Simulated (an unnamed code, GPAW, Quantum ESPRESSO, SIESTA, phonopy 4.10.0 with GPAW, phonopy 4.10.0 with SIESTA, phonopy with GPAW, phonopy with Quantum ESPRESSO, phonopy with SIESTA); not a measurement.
# CaSc3 (Pm-3m): modes at Γ in several programs, part 2 of 2

Wanted: relaxed cell and Γ modes of CaSc3 (Pm-3m), from more than one program.

Quantum ESPRESSO 7.5; DFT LDA, plane waves, GBRV ultrasoft pseudopotentials (first level; the others are named where they enter).

So far, highest optical zone-centre mode (no LO-TO term) (cm⁻¹): step 5 (from forces to phonons, Quantum ESPRESSO LDA (own cell)) 220.

The structure was built from a prototype and need not be the compound's stable phase.

**7. Forces on displaced atoms, GPAW LDA (own cell)**

Level of this step: DFT LDA, scalar-relativistic, plane waves, GPAW PAW setups (GPAW).

The input, forces.py:

```python
import os
import numpy as np
from ase.io import read, write
from gpaw import GPAW, PW, FermiDirac
from glob import glob
from ase.parallel import parprint, world

def calculator(label):
    return GPAW(mode=PW(500), xc='LDA', kpts={'size': (10, 10, 10), 'gamma': True}, occupations=FermiDirac(0.1),
                convergence={'forces': 1e-4, 'density': 1e-7}, maxiter=200, txt=label + '.txt')

forces = []
for name in sorted(glob('POSCAR-*')):
    atoms = read(name, format='vasp')
    atoms.calc = calculator(name.replace('POSCAR', 'disp'))
    forces.append(atoms.get_forces())
    parprint(name, 'energy', round(atoms.get_potential_energy(), 6), 'eV  largest force', round(float(abs(forces[-1]).max()), 5), 'eV/A', flush=True)
if world.rank == 0:
    np.save('forces.npy', np.array(forces))
```

The input, POSCAR:

```
Ca Sc
 1.0000000000000000
     4.6584418999999970    0.0000000000000000    0.0000000000000000
     0.0000000000000000    4.6584418999999970    0.0000000000000000
     0.0000000000000000    0.0000000000000000    4.6584418999999970
 Ca  Sc 
   1   3
Direct
  0.0000000000000000  0.0000000000000000  0.0000000000000000
  0.0000000000000000  0.5000000000000000  0.5000000000000000
  0.5000000000000000  0.0000000000000000  0.5000000000000000
  0.5000000000000000  0.5000000000000000  0.0000000000000000
```

The input, displace.py:

```python
import phonopy
from phonopy.interface.calculator import read_crystal_structure, write_supercells_with_displacements

cell, info = read_crystal_structure('POSCAR', interface_mode='vasp')
ph = phonopy.Phonopy(cell, supercell_matrix=[1, 1, 1], primitive_matrix='P')
ph.generate_displacements(distance=0.03)
write_supercells_with_displacements('vasp', ph.supercell, ph.supercells_with_displacements)
ph.save('phonopy_disp.yaml')
print(len(ph.supercells_with_displacements), 'displaced supercells of', len(ph.supercell), 'atoms')
```

The run is started by

```console
$ python displace.py
$ mpirun -n 4 gpaw python forces.py
```

The program printed:

```text
POSCAR-001 energy -16.989564 eV  largest force 0.14659 eV/A
POSCAR-002 energy -16.989909 eV  largest force 0.09933 eV/A
```

Numbers from this step:

```yaml
net_force_left_over_by_displaced_cell: 0, 0 eV/Å
```

The largest force components lie between 0.099 and 0.15 eV/Å.

**8. From forces to phonons, GPAW LDA (own cell)**

The input, phonons.py:

```python
import numpy as np
import phonopy

ph = phonopy.load('phonopy_disp.yaml', produce_fc=False, is_nac=False)
f = np.load('forces.npy')
ph.forces = f - f.mean(axis=1, keepdims=True)
ph.produce_force_constants()
ph.symmetrize_force_constants()
ph.run_qpoints([[0, 0, 0]])
print('THz', np.round(ph.qpoints.frequencies[0], 3))
ph.set_irreps([0, 0, 0], degeneracy_tolerance=0.05)
ph.show_irreps()
```

The run is started by

```console
$ python phonons.py
```

The program printed:

```text
THz [-0.    -0.     0.     4.973  4.973  4.973  5.602  5.602  5.602  6.602
  6.602  6.602]

-------------------------------
  Irreducible representations
-------------------------------
q-point: [0. 0. 0.]
Point group: m-3m
Point group at q-point: m-3m

Original rotation matrices:

     1         2         3         4         5         6
 --------  --------  --------  --------  --------  --------
  1  0  0  -1  0  0   0 -1  0   0  1  0  -1  0  0   1  0  0
  0  1  0   0 -1  0   1  0  0  -1  0  0   0 -1  0   0  1  0
  0  0  1   0  0 -1   0  0  1   0  0 -1   0  0  1   0  0 -1

     7         8         9        10        11        12
 --------  --------  --------  --------  --------  --------
  0  1  0   0 -1  0   1  0  0  -1  0  0   0 -1  0   0  1  0
 -1  0  0   1  0  0   0 -1  0   0  1  0  -1  0  0   1  0  0
  0  0  1   0  0 -1   0  0 -1   0  0  1   0  0 -1   0  0  1

    13        14        15        16        17        18
 --------  --------  --------  --------  --------  --------
 -1  0  0   1  0  0   0  1  0   0 -1  0   0  0  1   0  0 -1
  0  1  0   0 -1  0   1  0  0  -1  0  0   1  0  0  -1  0  0
  0  0 -1   0  0  1   0  0 -1   0  0  1   0  1  0   0 -1  0

    19        20        21        22        23        24
 --------  --------  --------  --------  --------  --------
  0  0  1   0  0 -1   0  0  1   0  0 -1   0  0  1   0  0 -1
  0 -1  0   0  1  0  -1  0  0   1  0  0   0  1  0   0 -1  0
  1  0  0  -1  0  0   0 -1  0   0  1  0  -1  0  0   1  0  0

    25        26        27        28        29        30
 --------  --------  --------  --------  --------  --------
  0  0 -1   0  0  1   0  0 -1   0  0  1   0  0 -1   0  0  1
  1  0  0  -1  0  0   0 -1  0   0  1  0  -1  0  0   1  0  0
  0 -1  0   0  1  0  -1  0  0   1  0  0   0  1  0   0 -1  0

    31        32        33        34        35        36
 --------  --------  --------  --------  --------  --------
  0  0 -1   0  0  1   0  1  0   0 -1  0   1  0  0  -1  0  0
[...]
37        38        39        40        41        42
 --------  --------  --------  --------  --------  --------
[...]
43        44        45        46        47        48
 --------  --------  --------  --------  --------  --------
[...]
Transformation matrix:

 1.000  0.000  0.000
 0.000  1.000  0.000
 0.000  0.000  1.000

Rotation matrices after transformation matrix:

     E         i        C4        S4       C4^2       sgh
 --------  --------  --------  --------  --------  --------
[...]
C4        S4       C4^2       sgh       C2        sgd
 --------  --------  --------  --------  --------  --------
[...]
C4^2       sgh       C2        sgd       C3        S6
 --------  --------  --------  --------  --------  --------
[...]
C2        sgd       C3        S6        C4        S4
 --------  --------  --------  --------  --------  --------
[...]
C3        S6        C2        sgd       C3        S6
 --------  --------  --------  --------  --------  --------
[...]
C4        S4        C3        S6        C4        S4
 --------  --------  --------  --------  --------  --------
[...]
0  1  0   0 -1  0   0  0  1   0  0 -1   0  0  1   0  0 -1
  1  0  0  -1  0  0   1  0  0  -1  0  0   0 -1  0   0  1  0

    C3        S6        C2        sgd       C3        S6
 --------  --------  --------  --------  --------  --------
  0 -1  0   0  1  0  -1  0  0   1  0  0   0 -1  0   0  1  0
  0  0  1   0  0 -1   0  0  1   0  0 -1   0  0 -1   0  0  1
 -1  0  0   1  0  0   0  1  0   0 -1  0   1  0  0  -1  0  0

    C2        sgd       C3        S6        C4        S4
 --------  --------  --------  --------  --------  --------
 -1  0  0   1  0  0   0  1  0   0 -1  0   1  0  0  -1  0  0
  0  0 -1   0  0  1   0  0 -1   0  0  1   0  0 -1   0  0  1
  0 -1  0   0  1  0  -1  0  0   1  0  0   0  1  0   0 -1  0

Character table:

  1 (  -0.000): T1u
    ( 3,   0.0) ( 3, 180.0) ( 1,   0.0) ( 1, 180.0) ( 1, 180.0) ( 1,   0.0)
    ( 1,   0.0) ( 1, 180.0) ( 1, 180.0) ( 1,   0.0) ( 1, 180.0) ( 1,   0.0)
    ( 1, 180.0) ( 1,   0.0) ( 1, 180.0) ( 1,   0.0) ( 0,   0.0) ( 0,   0.0)
    ( 1, 180.0) ( 1,   0.0) ( 0,   0.0) ( 0,   0.0) ( 1,   0.0) ( 1, 180.0)
    ( 0,   0.0) ( 0,   0.0) ( 1, 180.0) ( 1,   0.0) ( 0,   0.0) ( 0,   0.0)
    ( 1,   0.0) ( 1, 180.0) ( 0,   0.0) ( 0,   0.0) ( 1,   0.0) ( 1, 180.0)
    ( 0,   0.0) ( 0,   0.0) ( 1, 180.0) ( 1,   0.0) ( 0,   0.0) ( 0,   0.0)
    ( 1, 180.0) ( 1,   0.0) ( 0,   0.0) ( 0,   0.0) ( 1,   0.0) ( 1, 180.0)

  4 (   4.973): T1u
    ( 3,   0.0) ( 3, 180.0) ( 1,   0.0) ( 1, 180.0) ( 1, 180.0) ( 1,   0.0)
    ( 1,   0.0) ( 1, 180.0) ( 1, 180.0) ( 1,   0.0) ( 1, 180.0) ( 1,   0.0)
    ( 1, 180.0) ( 1,   0.0) ( 1, 180.0) ( 1,   0.0) ( 0,   0.0) ( 0,   0.0)
    ( 1, 180.0) ( 1,   0.0) ( 0,   0.0) ( 0,   0.0) ( 1,   0.0) ( 1, 180.0)
    ( 0,   0.0) ( 0,   0.0) ( 1, 180.0) ( 1,   0.0) ( 0,   0.0) ( 0,   0.0)
    ( 1,   0.0) ( 1, 180.0) ( 0,   0.0) ( 0,   0.0) ( 1,   0.0) ( 1, 180.0)
    ( 0,   0.0) ( 0,   0.0) ( 1, 180.0) ( 1,   0.0) ( 0,   0.0) ( 0,   0.0)
    ( 1, 180.0) ( 1,   0.0) ( 0,   0.0) ( 0,   0.0) ( 1,   0.0) ( 1, 180.0)

  7 (   5.602): T2u
[...]
10 (   6.602): T1u
    ( 3,   0.0) ( 3, 180.0) ( 1,   0.0) ( 1, 180.0) ( 1, 180.0) ( 1,   0.0)
    ( 1,   0.0) ( 1, 180.0) ( 1, 180.0) ( 1,   0.0) ( 1, 180.0) ( 1,   0.0)
    ( 1, 180.0) ( 1,   0.0) ( 1, 180.0) ( 1,   0.0) ( 0,   0.0) ( 0,   0.0)
    ( 1, 180.0) ( 1,   0.0) ( 0,   0.0) ( 0,   0.0) ( 1,   0.0) ( 1, 180.0)
    ( 0,   0.0) ( 0,   0.0) ( 1, 180.0) ( 1,   0.0) ( 0,   0.0) ( 0,   0.0)
    ( 1,   0.0) ( 1, 180.0) ( 0,   0.0) ( 0,   0.0) ( 1,   0.0) ( 1, 180.0)
    ( 0,   0.0) ( 0,   0.0) ( 1, 180.0) ( 1,   0.0) ( 0,   0.0) ( 0,   0.0)
    ( 1, 180.0) ( 1,   0.0) ( 0,   0.0) ( 0,   0.0) ( 1,   0.0) ( 1, 180.0)
```

Worked out from the results:

```yaml
highest_optical_zone_centre_mode_no_lo_to_term: 220.2 cm⁻¹
lowest_optical_zone_centre_mode: 165.9 cm⁻¹
```

No LO-TO term; unit eigenvectors of the mass-weighted matrix. The modes at Γ (shares of kinetic energy by element, %):

| mode | frequency (cm⁻¹) | symmetry | Ca % | Sc % |
| --- | --- | --- | --- | --- |
| 1 | 0.0 | T1u | 23 | 77 |
| 2 | 0.0 | T1u | 23 | 77 |
| 3 | 0.0 | T1u | 23 | 77 |
| 4 | 165.9 | T1u | 20 | 80 |
| 5 | 165.9 | T1u | 20 | 80 |
| 6 | 165.9 | T1u | 20 | 80 |
| 7 | 186.9 | T2u | 0 | 100 |
| 8 | 186.9 | T2u | 0 | 100 |
| 9 | 186.9 | T2u | 0 | 100 |
| 10 | 220.2 | T1u | 57 | 43 |
| 11 | 220.2 | T1u | 57 | 43 |
| 12 | 220.2 | T1u | 57 | 43 |

The highest optical mode goes from 220.4 cm⁻¹ in the first level to 220.2 cm⁻¹, in a cell 0.5 % larger.

**9. The two compared: Quantum ESPRESSO LDA GBRV ultrasoft 40 (own cell) and GPAW LDA 500 (own cell)**

Modes are matched by rank at each shared wavevector, so modes of unlike symmetry can be paired where their order differs.

Worked out from the results:

| Quantity | Value |
| --- | --- |
| root-mean-square difference | 0.78 cm⁻¹ |
| largest difference | 1.32 cm⁻¹ |

Mode numbers are those of the first run; the acoustic modes at Γ are left out. Frequencies side by side, by row:

| q (reciprocal lattice) | mode | Quantum ESPRESSO LDA GBRV ultrasoft 40 (own cell) (cm⁻¹) | GPAW LDA 500 (own cell) (cm⁻¹) |
| --- | --- | --- | --- |
| 0 0 0 | 4 | 167.2 | 165.9 |
| 0 0 0 | 5 | 167.2 | 165.9 |
| 0 0 0 | 6 | 167.2 | 165.9 |
| 0 0 0 | 7 | 187.1 | 186.9 |
| 0 0 0 | 8 | 187.1 | 186.9 |
| 0 0 0 | 9 | 187.1 | 186.9 |
| 0 0 0 | 10 | 220.4 | 220.2 |
| 0 0 0 | 11 | 220.4 | 220.2 |
| 0 0 0 | 12 | 220.4 | 220.2 |

The largest difference on the solved modes is 1.32 cm⁻¹, 0.60 % of the first level's highest frequency.

**10. Forces on displaced atoms, GPAW LDA dzp**

Atomic orbitals (dzp) on a grid make a smaller and less complete basis than plane waves.

This step: DFT LDA, scalar-relativistic, numerical atomic orbitals (dzp), GPAW PAW setups (GPAW 26.7.0).

forces.py: that of step 7 with these lines changed.

```diff
@@ -3,3 +3,3 @@
 from ase.io import read, write
-from gpaw import GPAW, PW, FermiDirac
+from gpaw import GPAW, FermiDirac
 from glob import glob
@@ -8,4 +8,4 @@
 def calculator(label):
-    return GPAW(mode=PW(500), xc='LDA', kpts={'size': (10, 10, 10), 'gamma': True}, occupations=FermiDirac(0.1),
-                convergence={'forces': 1e-4, 'density': 1e-7}, maxiter=200, txt=label + '.txt')
+    return GPAW(mode='lcao', basis='dzp', h=0.14, xc='LDA', kpts={'size': (10, 10, 10), 'gamma': True},
+                occupations=FermiDirac(0.1), convergence={'density': 1e-7}, maxiter=200, txt=label + '.txt')
```

The input, POSCAR:

```
Ca Sc
 1.0000000000000000
     4.6508074999999982    0.0000000000000000    0.0000000000000000
     0.0000000000000000    4.6508074999999982    0.0000000000000000
     0.0000000000000000    0.0000000000000000    4.6508074999999982
 Ca  Sc 
   1   3
Direct
  0.0000000000000000  0.0000000000000000  0.0000000000000000
  0.0000000000000000  0.5000000000000000  0.5000000000000000
  0.5000000000000000  0.0000000000000000  0.5000000000000000
  0.5000000000000000  0.5000000000000000  0.0000000000000000
```

displace.py is that of step 7.

The run is started by

```console
$ python displace.py
$ mpirun -n 4 gpaw python forces.py
```

The program printed:

```text

```

The run was cut off at its time limit.

The time allotted to this level ran out, so this level gives no phonons.

**11. Displaced cells, SIESTA LDA DZP**

Strictly confined atomic orbitals (DZP) keep the basis small; forces then carry an error of the basis and a ripple from the real-space grid.

This step: DFT LDA, numerical atomic orbitals (DZP), PseudoDojo norm-conserving pseudopotentials converted to PSML (SIESTA 5.4.2).

The input, forces.py:

```python
import os
import numpy as np
from ase.io import read, write
from ase.units import Rydberg
from ase.calculators.siesta import Siesta
from ase.calculators.siesta.parameters import Species
from glob import glob

def calculator(label):
    return Siesta(label='siesta', directory=label, command='mpirun -n 4 siesta < PREFIX.fdf > PREFIX.out', xc='PW92', basis_set='DZP',
                  energy_shift=0.005 * Rydberg, mesh_cutoff=800 * Rydberg, spin='non-polarized', pseudo_path=os.path.abspath('pseudo'), symlink_pseudos=True,
                  species=[Species(symbol=e, basis_set='DZP', pseudopotential=e + '.psml') for e in ['Ca', 'Sc']],
                  fdf_arguments={'kgrid.MonkhorstPack': ['10 0 0 0.0', '0 10 0 0.0', '0 0 10 0.0'], 'SCF.DM.Tolerance': 1e-6, 'MaxSCFIterations': 200, 'SCF.MustConverge': True,
                                 'ElectronicTemperature': '0.1 eV', 'SCF.Mixer.Weight': 0.2, 'SCF.Mixer.History': 8, 'Diag.ParallelOverK': True,
                                 'Grid.CellSampling': ['0.5 0.5 0.0', '0.5 0.0 0.5', '0.0 0.5 0.5']})

forces = []
for name in sorted(glob('POSCAR-*')):
    atoms = read(name, format='vasp')
    atoms.calc = calculator(name.replace('POSCAR', 'disp'))
    forces.append(atoms.get_forces())
    print(name, 'energy', round(atoms.get_potential_energy(), 6), 'eV  largest force', round(float(abs(forces[-1]).max()), 5), 'eV/A', flush=True)
np.save('forces.npy', np.array(forces))
```

POSCAR is that of step 10.

displace.py is that of step 10.

The run is started by

```console
$ python displace.py
$ python forces.py
```

The program printed:

```text
POSCAR-001 energy -4996.295865 eV  largest force 0.20424 eV/A
POSCAR-002 energy -4996.296937 eV  largest force 0.11476 eV/A
```

Numbers from this step:

```yaml
net_force_left_over_by_displaced_cell: 1.00e-5, 9.00e-5 eV/Å
```

The largest force components lie between 0.11 and 0.20 eV/Å.

**12. Force constants by phonopy, SIESTA LDA DZP**

phonons.py is that of step 8.

The run is started by

```console
$ python phonons.py
```

The program printed:

```text
THz [0.    0.    0.    4.782 4.782 4.782 5.824 5.824 5.824 7.808 7.808 7.808]

-------------------------------
  Irreducible representations
-------------------------------
q-point: [0. 0. 0.]
Point group: m-3m
Point group at q-point: m-3m

Original rotation matrices:

     1         2         3         4         5         6
 --------  --------  --------  --------  --------  --------
  1  0  0  -1  0  0   0 -1  0   0  1  0  -1  0  0   1  0  0
  0  1  0   0 -1  0   1  0  0  -1  0  0   0 -1  0   0  1  0
  0  0  1   0  0 -1   0  0  1   0  0 -1   0  0  1   0  0 -1

     7         8         9        10        11        12
 --------  --------  --------  --------  --------  --------
[...]
13        14        15        16        17        18
 --------  --------  --------  --------  --------  --------
[...]
37        38        39        40        41        42
[...]
43        44        45        46        47        48
[...]
Transformation matrix:

 1.000  0.000  0.000
 0.000  1.000  0.000
 0.000  0.000  1.000

[...]
C4^2       sgh       C2        sgd       C3        S6
[...]
C2        sgd       C3        S6        C4        S4
[...]
C3        S6        C2        sgd       C3        S6
[...]
C4        S4        C3        S6        C4        S4
[...]
C3        S6        C2        sgd       C3        S6
 --------  --------  --------  --------  --------  --------
[...]
C2        sgd       C3        S6        C4        S4
 --------  --------  --------  --------  --------  --------
[...]
0  0 -1   0  0  1   0  0 -1   0  0  1   0  0 -1   0  0  1
  0 -1  0   0  1  0  -1  0  0   1  0  0   0  1  0   0 -1  0

Character table:

  1 (  -0.000): T1u
    ( 3,   0.0) ( 3, 180.0) ( 1,   0.0) ( 1, 180.0) ( 1, 180.0) ( 1,   0.0)
    ( 1,   0.0) ( 1, 180.0) ( 1, 180.0) ( 1,   0.0) ( 1, 180.0) ( 1,   0.0)
    ( 1, 180.0) ( 1,   0.0) ( 1, 180.0) ( 1,   0.0) ( 0,   0.0) ( 0,   0.0)
[...]
4 (   4.782): T1u
[...]
7 (   5.824): T2u
[...]
10 (   7.808): T1u
[...]
( 0,   0.0) ( 0,   0.0) ( 1, 180.0) ( 1,   0.0) ( 0,   0.0) ( 0,   0.0)
    ( 1, 180.0) ( 1,   0.0) ( 0,   0.0) ( 0,   0.0) ( 1,   0.0) ( 1, 180.0)
```

Numbers from this step:

```
highest optical zone-centre mode (no LO-TO term) : 260.4 cm⁻¹
lowest optical zone-centre mode                  : 159.5 cm⁻¹
```

No LO-TO term; unit eigenvectors of the mass-weighted matrix. The modes at Γ (shares of kinetic energy by element, %):

| mode | frequency (cm⁻¹) | symmetry | Ca % | Sc % |
| --- | --- | --- | --- | --- |
| 1 | 0.0 | T1u | 23 | 77 |
| 2 | 0.0 | T1u | 23 | 77 |
| 3 | 0.0 | T1u | 23 | 77 |
| 4 | 159.5 | T1u | 14 | 86 |
| 5 | 159.5 | T1u | 14 | 86 |
| 6 | 159.5 | T1u | 14 | 86 |
| 7 | 194.3 | T2u | 0 | 100 |
| 8 | 194.3 | T2u | 0 | 100 |
| 9 | 194.3 | T2u | 0 | 100 |
| 10 | 260.4 | T1u | 63 | 37 |
| 11 | 260.4 | T1u | 63 | 37 |
| 12 | 260.4 | T1u | 63 | 37 |

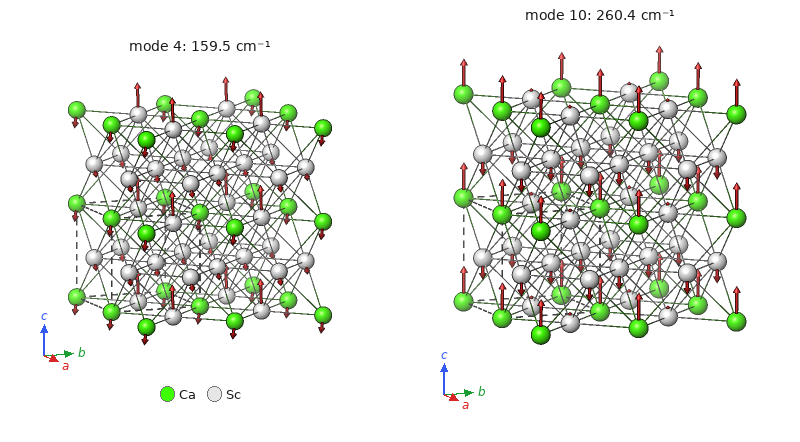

Displacement patterns of modes 4 and 10 at Γ; arrows are exaggerated. 2×2×2 cells are drawn. Some periodic images of atoms are drawn too.

The highest optical mode goes from 220 cm⁻¹ in the first level to 260 cm⁻¹ in the same cell.

**13. Side by side: Quantum ESPRESSO LDA GBRV ultrasoft 40 (own cell) and SIESTA LDA DZP**

Numbers from this step:

```
root-mean-square difference : 23.91 cm⁻¹
largest difference          : 40.05 cm⁻¹
```

Optical modes, paired by symmetry label. Frequencies side by side, by row:

| q (reciprocal lattice) | mode | Quantum ESPRESSO LDA GBRV ultrasoft 40 (own cell) (cm⁻¹) | SIESTA LDA DZP (cm⁻¹) |
| --- | --- | --- | --- |
| 0 0 0 | 4 | 167.2 | 159.5 |
| 0 0 0 | 5 | 167.2 | 159.5 |
| 0 0 0 | 6 | 167.2 | 159.5 |
| 0 0 0 | 7 | 187.1 | 194.3 |
| 0 0 0 | 8 | 187.1 | 194.3 |
| 0 0 0 | 9 | 187.1 | 194.3 |
| 0 0 0 | 10 | 220.4 | 260.4 |
| 0 0 0 | 11 | 220.4 | 260.4 |
| 0 0 0 | 12 | 220.4 | 260.4 |

The largest difference on the solved modes is 40.0 cm⁻¹, 18 % of the first level's highest frequency, on a mode that goes from 220 to 260 cm⁻¹. With one functional a miss of this size is no scatter between programs: it points to the atomic-orbital basis or the pseudopotentials of the second run.

**14. All levels side by side**

Results are set side by side.

Optical modes at the zone centre, no LO-TO term. Levels:

| level | volume (Å³/atom) | highest (cm⁻¹) | median (cm⁻¹) | lowest optical (cm⁻¹) | imaginary modes |
| --- | --- | --- | --- | --- | --- |
| Quantum ESPRESSO LDA GBRV ultrasoft 40 (own cell) | 25.15 | 220.4 | 187.1 | 167.2 | 0 |
| GPAW LDA 500 (own cell) | 25.27 | 220.2 | 186.9 | 165.9 | 0 |
| SIESTA LDA DZP | 25.15 | 260.4 | 194.3 | 159.5 | 0 |

The highest mode spans 220.2 to 260.4 cm⁻¹ over the rows.

**15. What came out**

```json
{"space group after relaxation": "Pm-3m", "highest and lowest optical mode, Quantum ESPRESSO LDA GBRV ultrasoft 40 (own cell)": "220 and 167 cm⁻¹", "highest and lowest optical mode, GPAW LDA 500 (own cell)": "220 and 166 cm⁻¹", "highest and lowest optical mode, SIESTA LDA DZP": "260 and 160 cm⁻¹", "highest optical zone-centre mode (no LO-TO term) (first level)": "220.4 cm⁻¹"}
```

With Quantum ESPRESSO LDA the optical modes of CaSc3 at the zone centre run from 167 to 220 cm⁻¹, so it is stable at Γ. In the first level's cell, SIESTA LDA DZP misses Quantum ESPRESSO LDA GBRV ultrasoft 40 by 11 % of its highest frequency (root mean square). Each in its own relaxed cell, GPAW LDA 500 misses Quantum ESPRESSO LDA GBRV ultrasoft 40 by 0.35 % of its highest frequency (root mean square). GPAW LDA 500 (own cell) and SIESTA LDA DZP stand 11 % apart by the same measure. Where modes are paired by rank, a crossing of modes can hide larger changes than these shares show. No phonons were obtained from GPAW LDA dzp. No row of the table has an imaginary mode at the zone centre; other wavevectors were not solved. These are harmonic frequencies at zero temperature: anharmonic shifts and linewidths and thermal expansion are left out. In a metal the frequencies hang on the k mesh and the smearing, most of all near Kohn anomalies. The runs are without spin polarisation, although the cell has an odd electron count or an open d or f shell, so a magnetic state was not tested. The unnamed code's run uses PAW files made for PBE under another functional. The structure is a hypothetical one, built on a prototype. The electrons are smeared by 0.1 eV in the forces, which acts like an electron temperature; in a metal or semimetal, modes can move by several per cent with it and with the k mesh.

[Host names and launcher messages were left out of these logs when they were recorded.]

[Logs are printed without paths, hosts, clocks, repeated set-up lines and the standing remarks that a program may print on its own settings, such as how far it seeks lower states.]

[Hosts, paths, dates, database ids (printed as entryN), source tags and the programs' standing remarks are cut or masked in the printed files.]
